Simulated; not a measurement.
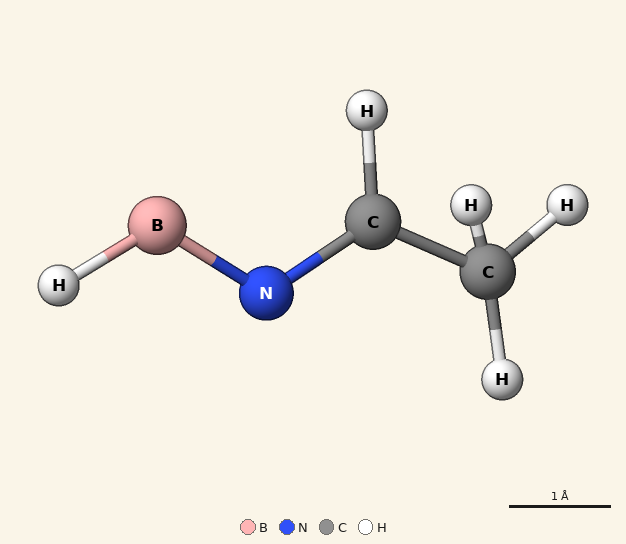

Starting geometry of the run.

The calculation was set up as follows.

```yaml
crystal:
  periodic: [false, false, false]
  atoms:
    - {symbol: B, position_ang: [-0.912627, 1.593109, 0.134483]}
    - {symbol: N, position_ang: [-0.726655, 0.326584, -0.370707]}
    - {symbol: C, position_ang: [0.339068, -0.397115, 0.048255]}
    - {symbol: C, position_ang: [0.669414, -1.649398, -0.342066]}
    - {symbol: H, position_ang: [-1.858431, 2.285424, -0.211996]}
    - {symbol: H, position_ang: [0.965098, -1.246782, 0.147005]}
    - {symbol: H, position_ang: [1.017361, 0.075652, 0.787318]}
    - {symbol: H, position_ang: [0.060076, -2.186914, -1.063173]}
    - {symbol: H, position_ang: [1.550566, -2.140494, 0.058956]}
basis:
  gaussian: {orbitals: def2-SVPD}
total_charge: -1
hamiltonian: {xc: pbe, dispersion: d4}
relax: {f_tol: 0.03, max_steps: 250}
```

It was started with:

```sh
dft run in.yaml --threads 2 --pin off --events-out ev --progress --plain --max-ram 4352MiB
```

Output (its end):

```
992 factors; their error is unknown
mean field -4312.10283307 eV, -158.4668562670 hartree, gradient 2.8e-5 eV, S^2 0.000000; 1 other end points of the search recorded, 0 dependent functions left out
the calculation of the forces begins
reference -4312.10288406 eV, -158.4668581409 hartree; 15, 15 occupied and 105, 105 virtual orbitals, 992 factors
Total energy: -4312.27239073 eV, -158.4730873963 hartree
Atom 0 at    -1.419193     1.348203     0.227462 Å, force     0.004702     0.000100     0.009934 eV/Å
Atom 1 at    -0.307383     0.679272     0.049059 Å, force     0.005991     0.003074    -0.006232 eV/Å
Atom 2 at     0.763656    -0.088338    -0.045069 Å, force    -0.002719    -0.005656     0.008798 eV/Å
Atom 3 at     0.625882    -1.582933    -0.177477 Å, force     0.002333     0.011333    -0.003738 eV/Å
Atom 4 at    -2.044829     2.017548    -0.573131 Å, force    -0.002443    -0.003444    -0.005178 eV/Å
Atom 5 at     0.135670    -2.066074     0.717855 Å, force    -0.002049     0.001756     0.002487 eV/Å
Atom 6 at     1.729724     0.293382     0.346470 Å, force    -0.005981    -0.000885    -0.001756 eV/Å
Atom 7 at     0.000451    -1.877420    -1.050812 Å, force    -0.004153    -0.003780    -0.005479 eV/Å
Atom 8 at     1.619891    -2.063574    -0.306282 Å, force     0.004317    -0.002497     0.001165 eV/Å
Dipole moment:     0.748411    -0.744319    -0.319445 e Å
```

Run time: the calculation behind this (9 atoms in its input) took 62 s (wall time) on 2 threads of Intel Xeon Platinum 8259CL. The host was shared, and the program was a development build.
